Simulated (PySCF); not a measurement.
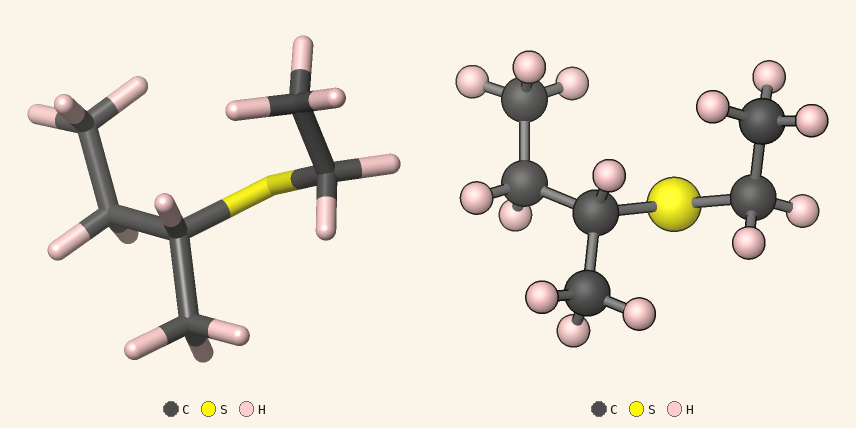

Figure drawn from computed geometries.

The same structure drawn twice, from different directions.

Describe the molecule.

The molecule is C6H14S. Its SMILES string is `CCS[C@H](C)CC`. It has no ring. Among its groups: thioether. The point group is C1. Coordination: 6 C tetrahedral; 1 S bent.

Timing: the PBE0-D3(BJ)/def2-SVP geometry optimisation behind this (21 atoms in its input) took 80 s of wall time on one thread (processor not recorded).
